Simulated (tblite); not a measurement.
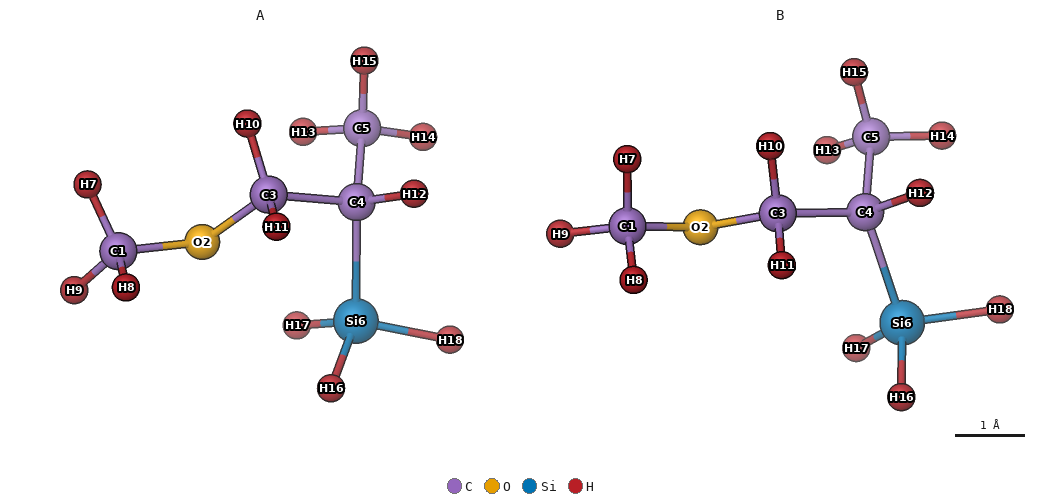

Two geometries of C4H12OSi, drawn at one scale. One is the start of a relaxation, the other its converged end. The picture is a ball-and-stick view, seen at a tilt.

Computed with GFN2-xTB geometry optimisation, gas phase in tblite 0.8.0. 

> Which geometry has the lower energy?

Structure A is the relaxed one. The energy falls by 9.78 kcal/mol in 131 geometry steps. The largest move after the best rigid fit is that of H9, 1.01 Å. Largest moves by element: H 1.01 Å, C 0.42 Å, O 0.42 Å, Si 0.39 Å. Near-neighbour distances that change, for instance: O2–Si6 3.352 → 2.670 Å, C4–Si6 1.851 → 1.912 Å, C4–H12 1.141 → 1.093 Å, C3–C4 1.499 → 1.520 Å. Among the angles between lasting bonds that change: C3–C4–Si6 116.0° → 105.8°, C1–O2–C3 104.3° → 114.3°, O2–C3–C4 114.3° → 106.1°. Among other motions, groups turn about C3–C4 by about 25°. Cost: 0.81 s on 1 thread of Arm Neoverse V1, on a shared host.
